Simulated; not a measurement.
C₅F₈ (charge −1): geometry relaxation (part 1 of 2)

- system: C₅F₈, charge −1, multiplicity 2
- method: UKS PBE0-D4/def2-TZVPD

Figures and captions count atoms from 1; the log counts them from 0 in places.

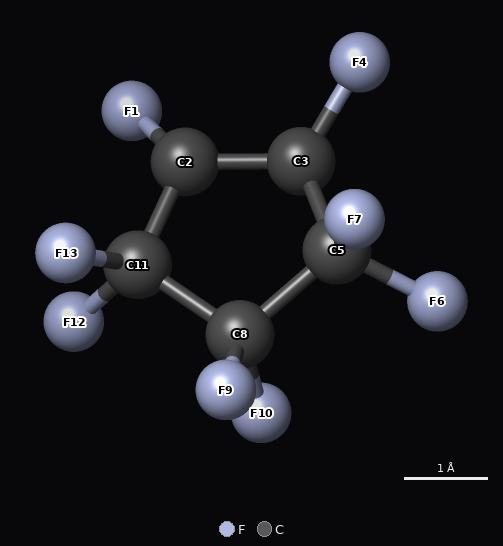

**Figure 1.** The starting structure (ball-and-stick view, seen at a tilt; atoms are numbered from 1 in the order of the input). Bond lengths as drawn: C–C 1.41 to 1.56 Å and C–F 1.37 to 1.43 Å.

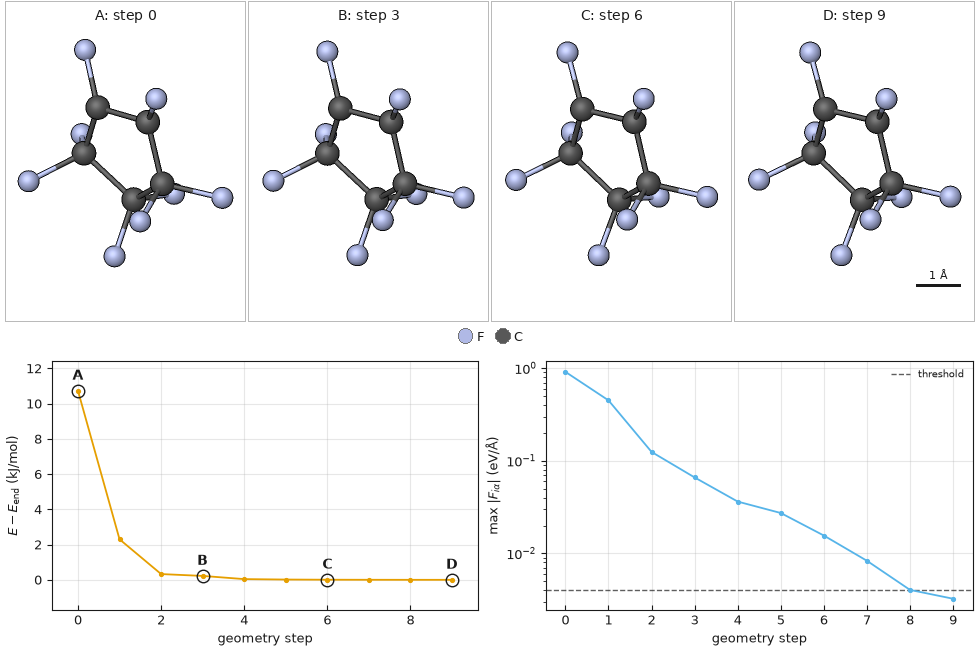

**Figure 2.** Frames of the relaxation (ball-and-stick view, seen at a tilt) above the curves, on which the letters mark them (the first geometry is step 0 here and step 1 in the log).

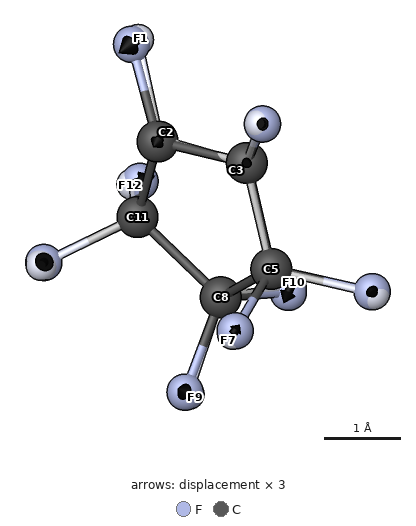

**Figure 3.** Start (faint) and end (solid) with the displacements as black arrows, magnified 3 times (ball-and-stick view, seen at a tilt). The two geometries are laid on each other by the best rigid fit. The energy falls by 10.7 kJ/mol in 9 geometry steps. The largest force component goes from 0.91 to 0.0032 eV/Å. The largest move after the best rigid fit is that of F1, 0.14 Å. By element the largest moves are F 0.14 Å, C 0.06 Å. Among the contacts that change: C11–F13 1.428 → 1.388 Å, C5–F6 1.409 → 1.377 Å, C8–F10 1.373 → 1.351 Å, F1–C2 1.393 → 1.375 Å. (Atoms are counted from 1 in the order of the input.)

The input and output of the run follow.

Input:
```yaml
crystal:
  periodic: [false, false, false]
  atoms:
    - { symbol: F, position_ang: [1.78514085, 1.95863353, -0.69845745] }
    - { symbol: C, position_ang: [1.00705282, 1.00121171, -0.05070683] }
    - { symbol: C, position_ang: [1.37689359, -0.36307715, -0.0226084] }
    - { symbol: F, position_ang: [2.59365591, -0.7709488, 0.53601054] }
    - { symbol: C, position_ang: [0.21318544, -1.19471694, 0.26859319] }
    - { symbol: F, position_ang: [0.16680075, -2.44733574, -0.37522611] }
    - { symbol: F, position_ang: [0.06323778, -1.55022332, 1.621916] }
    - { symbol: C, position_ang: [-0.99161553, -0.30359789, -0.16641368] }
    - { symbol: F, position_ang: [-2.10125562, -0.51410483, 0.60729473] }
    - { symbol: F, position_ang: [-1.35666242, -0.60346975, -1.45548503] }
    - { symbol: C, position_ang: [-0.44728583, 1.16204978, -0.11033783] }
    - { symbol: F, position_ang: [-0.9024103, 1.90263472, -1.18827648] }
    - { symbol: F, position_ang: [-1.03128744, 1.82873467, 1.00953735] }
magnetization:
  spin_polarized: true
  initial_magnetization: 1
total_charge: -1
basis:
  gaussian: { orbitals: def2-TZVPD }
hamiltonian:
  xc: pbe0
  dispersion: d4
relax:
  f_tol: 0.004
  max_steps: 150
```

Launched with:
```bash
dft run input.yaml --threads 8 --pin off --max-ram 22528MiB --backend cpu --events-out ev --progress --plain --runs-dir out
```

Output:
```
The last accepted step is kept in [file] (removed where the run ends without a failure and the disk answers)
Engine: dft, aarch64-unknown-linux-gnu
Functional definition: PBE0
  parameter a = 0.25
  parameter kappa = 0.804
  parameter beta = 0.06672455060314922
  exchange = (1 - a)*pbe_x(kappa = kappa, mu = beta*pi^2/3) + a*exact_x
  correlation = pbe_c(beta = beta)
2446 factors; their error is unknown
mean field evaluation 1: about -26901.1696 eV, gradient 3.0e1 eV
mean field evaluation 2: about -26899.8270 eV, gradient 3.6e1 eV
mean field evaluation 4: about -26904.1687 eV, gradient 1.9e0 eV
mean field evaluation 8: about -26904.1896 eV, gradient 8.6e-2 eV
mean field evaluation 16: about -26904.2338 eV, gradient 1.6e-3 eV
mean field -26904.23377091 eV, -988.7123547362 hartree, gradient 7.4e-5 eV, S^2 0.762482; 0 other end points of the search recorded, 0 dependent functions left out
the calculation of the forces begins
reference -26904.23383270 eV, -988.7123570071 hartree; 52, 51 occupied and 453, 454 virtual orbitals, 2446 factors
relax step   1: F+E_penalty+E_count = -26904.57948929 eV  Δ(F+E_penalty+E_count) = +0.000e0 eV  max|allowed force component| = 9.133e-1 eV/Å  Δτ_max = 0.0000 Å  (40 SCF iters, accepted)
these checks for a lower state are left out or cut short: starts, cluster_reference, orbital_swaps, neighbouring_geometries, increment
2446 factors; their error is unknown
mean field -26904.31883942 eV, -988.7154809465 hartree, gradient 1.4e-5 eV, S^2 0.762285; 0 other end points of the search recorded, 0 dependent functions left out
the calculation of the forces begins
reference -26904.31890060 eV, -988.7154831946 hartree; 52, 51 occupied and 453, 454 virtual orbitals, 2446 factors
relax step   2: F+E_penalty+E_count = -26904.66688316 eV  Δ(F+E_penalty+E_count) = -8.739e-2 eV  max|allowed force component| = 4.493e-1 eV/Å  Δτ_max = 0.0240 Å  (43 SCF iters, accepted)
these checks for a lower state are left out or cut short: starts, cluster_reference, orbital_swaps, neighbouring_geometries, increment
2446 factors; their error is unknown
mean field evaluation 32: about -26904.3379 eV, gradient 7.8e-3 eV
mean field -26904.33794660 eV, -988.7161831225 hartree, gradient 1.7e-5 eV, S^2 0.762001; 0 other end points of the search recorded, 0 dependent functions left out
the calculation of the forces begins
reference -26904.33800727 eV, -988.7161853519 hartree; 52, 51 occupied and 453, 454 virtual orbitals, 2446 factors
relax step   3: F+E_penalty+E_count = -26904.68733841 eV  Δ(F+E_penalty+E_count) = -2.046e-2 eV  max|allowed force component| = 1.247e-1 eV/Å  Δτ_max = 0.0228 Å  (41 SCF iters, accepted)
these checks for a lower state are left out or cut short: starts, cluster_reference, orbital_swaps, neighbouring_geometries, increment
2446 factors; their error is unknown
mean field -26904.33906098 eV, -988.7162240751 hartree, gradient 1.1e-5 eV, S^2 0.762036; 0 other end points of the search recorded, 0 dependent functions left out
the calculation of the forces begins
reference -26904.33912164 eV, -988.7162263043 hartree; 52, 51 occupied and 453, 454 virtual orbitals, 2446 factors
relax step   4: F+E_penalty+E_count = -26904.68843276 eV  Δ(F+E_penalty+E_count) = -1.094e-3 eV  max|allowed force component| = 6.610e-2 eV/Å  Δτ_max = 0.0081 Å  (44 SCF iters, accepted)
these checks for a lower state are left out or cut short: starts, cluster_reference, orbital_swaps, neighbouring_geometries, increment
2446 factors; their error is unknown
mean field -26904.34125793 eV, -988.7163048116 hartree, gradient 2.1e-5 eV, S^2 0.762105; 0 other end points of the search recorded, 0 dependent functions left out
the calculation of the forces begins
reference -26904.34131864 eV, -988.7163070424 hartree; 52, 51 occupied and 453, 454 virtual orbitals, 2446 factors
relax step   5: F+E_penalty+E_count = -26904.69030907 eV  Δ(F+E_penalty+E_count) = -1.876e-3 eV  max|allowed force component| = 3.627e-2 eV/Å  Δτ_max = 0.0568 Å  (43 SCF iters, accepted)
these checks for a lower state are left out or cut short: starts, cluster_reference, orbital_swaps, neighbouring_geometries, increment
2446 factors; their error is unknown
mean field -26904.34156430 eV, -988.7163160702 hartree, gradient 1.9e-5 eV, S^2 0.762107; 0 other end points of the search recorded, 0 dependent functions left out
the calculation of the forces begins
reference -26904.34162501 eV, -988.7163183014 hartree; 52, 51 occupied and 453, 454 virtual orbitals, 2446 factors
relax step   6: F+E_penalty+E_count = -26904.69056790 eV  Δ(F+E_penalty+E_count) = -2.588e-4 eV  max|allowed force component| = 2.730e-2 eV/Å  Δτ_max = 0.0154 Å  (44 SCF iters, accepted)
these checks for a lower state are left out or cut short: starts, cluster_reference, orbital_swaps, neighbouring_geometries, increment
2446 factors; their error is unknown
mean field evaluation 64: about -26904.3418 eV, gradient 2.0e-5 eV
mean field -26904.34175948 eV, -988.7163232432 hartree, gradient 2.0e-5 eV, S^2 0.762115; 0 other end points of the search recorded, 0 dependent functions left out
the calculation of the forces begins
reference -26904.34182022 eV, -988.7163254752 hartree; 52, 51 occupied and 453, 454 virtual orbitals, 2446 factors
relax step   7: F+E_penalty+E_count = -26904.69067225 eV  Δ(F+E_penalty+E_count) = -1.043e-4 eV  max|allowed force component| = 1.558e-2 eV/Å  Δτ_max = 0.0151 Å  (42 SCF iters, accepted)
these checks for a lower state are left out or cut short: starts, cluster_reference, orbital_swaps, neighbouring_geometries, increment
2446 factors; their error is unknown
mean field -26904.34182504 eV, -988.7163256522 hartree, gradient 1.8e-5 eV, S^2 0.762114; 0 other end points of the search recorded, 0 dependent functions left out
the calculation of the forces begins
reference -26904.34188578 eV, -988.7163278846 hartree; 52, 51 occupied and 453, 454 virtual orbitals, 2446 factors
relax step   8: F+E_penalty+E_count = -26904.69070516 eV  Δ(F+E_penalty+E_count) = -3.291e-5 eV  max|allowed force component| = 8.321e-3 eV/Å  Δτ_max = 0.0062 Å  (42 SCF iters, accepted)
these checks for a lower state are left out or cut short: starts, cluster_reference, orbital_swaps, neighbouring_geometries, increment
2446 factors; their error is unknown
mean field -26904.34186406 eV, -988.7163270863 hartree, gradient 1.8e-5 eV, S^2 0.762098; 0 other end points of the search recorded, 0 dependent functions left out
the calculation of the forces begins
reference -26904.34192480 eV, -988.7163293186 hartree; 52, 51 occupied and 453, 454 virtual orbitals, 2446 factors
relax step   9: F+E_penalty+E_count = -26904.69072873 eV  Δ(F+E_penalty+E_count) = -2.356e-5 eV  max|allowed force component| = 4.033e-3 eV/Å  Δτ_max = 0.0045 Å  (43 SCF iters, accepted)
these checks for a lower state are left out or cut short: starts, cluster_reference, orbital_swaps, neighbouring_geometries, increment
2446 factors; their error is unknown
mean field -26904.34188926 eV, -988.7163280124 hartree, gradient 1.9e-5 eV, S^2 0.762096; 0 other end points of the search recorded, 0 dependent functions left out
the calculation of the forces begins
reference -26904.34195001 eV, -988.7163302448 hartree; 52, 51 occupied and 453, 454 virtual orbitals, 2446 factors
relax step  10: F+E_penalty+E_count = -26904.69073388 eV  Δ(F+E_penalty+E_count) = -5.155e-6 eV  max|allowed force component| = 3.239e-3 eV/Å  Δτ_max = 0.0030 Å  (43 SCF iters, accepted)
2446 factors; their error is unknown
mean field evaluation 96: about -26904.2837 eV, gradient 1.6e0 eV
mean field -26904.34188926 eV, -988.7163280124 hartree, gradient 2.5e-5 eV, S^2 0.762096; 1 other end points of the search recorded, 0 dependent functions left out
the calculation of the forces begins
reference -26904.34195001 eV, -988.7163302448 hartree; 52, 51 occupied and 453, 454 virtual orbitals, 2446 factors
Total energy: -26904.69079463 eV, -988.7291500483 hartree
Atom 0 at     1.774243     1.971097    -0.563872 Å, force    -0.000450    -0.000539     0.000630 eV/Å
Atom 1 at     0.996021     0.993652     0.011088 Å, force    -0.000472     0.000802    -0.000102 eV/Å
Atom 2 at     1.367849    -0.358443    -0.055611 Å, force     0.001137     0.000208    -0.000696 eV/Å
Atom 3 at     2.566319    -0.777452     0.489665 Å, force     0.001007    -0.000349     0.000282 eV/Å
Atom 4 at     0.213333    -1.191894     0.251069 Å, force    -0.002357    -0.002852    -0.000255 eV/Å
Atom 5 at     0.160758    -2.403197    -0.401517 Å, force     0.000066     0.000575     0.000545 eV/Å
Atom 6 at     0.095498    -1.553181     1.578726 Å, force     0.000099     0.001744    -0.001842 eV/Å
Atom 7 at    -0.990013    -0.304006    -0.145843 Å, force    -0.000822    -0.000200     0.000446 eV/Å
Atom 8 at    -2.048861    -0.488575     0.671114 Å, force     0.000603    -0.000206    -0.001175 eV/Å
Atom 9 at    -1.408815    -0.618560    -1.391465 Å, force     0.001727     0.000684     0.003239 eV/Å
Atom 10 at    -0.447444     1.151295    -0.123026 Å, force    -0.000951    -0.000220     0.001140 eV/Å
Atom 11 at    -0.841917     1.826744    -1.246104 Å, force    -0.000326     0.001168    -0.001634 eV/Å
Atom 12 at    -1.061522     1.858312     0.901619 Å, force     0.000739    -0.000816    -0.000579 eV/Å
Dipole moment:    -0.469474    -0.109382    -0.043688 e Å
```

The PBE0-D4/def2-TZVPD relaxation behind this (13 atoms in its input) took 4.8 min (wall time) on 8 threads of Arm Neoverse V2, with a peak memory of 4.3 GiB. The host was shared with other jobs. The program was a development build.
